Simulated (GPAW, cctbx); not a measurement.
# Structure factors of ScAl₃ by PBE, LDA and SCAN

ScAl₃, cubic, space group Pm3̄m (No. 221); a = 4.104 Å. The same cell was run with PBE, LDA and SCAN in GPAW, and the bars show how far three structure factors of the conventional cell lie from those by PBE. The cell and the atoms were relaxed with PBE first. Core electrons are frozen as in free atoms, for SCAN as in those by PBE.

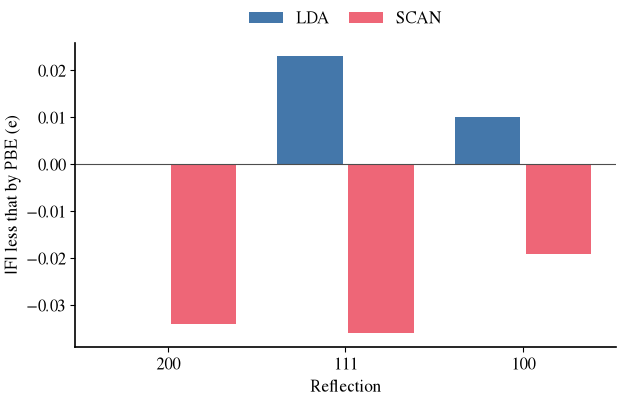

| functional | F(200) (e) | F(111) (e) | F(100) (e) |
| --- | --- | --- | --- |
| PBE | 39.169 | 41.520 | 6.996 |
| LDA | 39.169 | 41.543 | 7.006 |
| SCAN | 39.135 | 41.484 | 6.977 |

The largest difference is −0.036 e, by SCAN on 111. For comparison, bonding itself changes |F| of 111 by −0.254 e with PBE, so the choice of functional is a small correction to it.

Values given without a source come from calculations.

What the underlying runs cost (ScAl3), on shared hosts:

| program | run | level | atoms | k-mesh | cutoff | hardware | runs | wall time |
| --- | --- | --- | --- | --- | --- | --- | --- | --- |
| GPAW | SCF and density | PBE | 4 | 6×6×6 | 450 eV | 4 MPI ranks of Arm Neoverse N1 | 1 | 11 s |
| cctbx | structure factors | – | – | – | – | 1 thread of Arm Neoverse N1 | 3 | 0.43 to 0.47 s each |
| GPAW | SCF and density | LDA | 4 | 6×6×6 | 450 eV | 4 MPI ranks of Arm Neoverse N1 | 1 | 12 s |
| GPAW | SCF and density | SCAN | 4 | 6×6×6 | 450 eV | 4 MPI ranks of Arm Neoverse N1 | 1 | 30 s |

Each time is that of one step. Some steps read the files of earlier runs, which need not all be listed here.
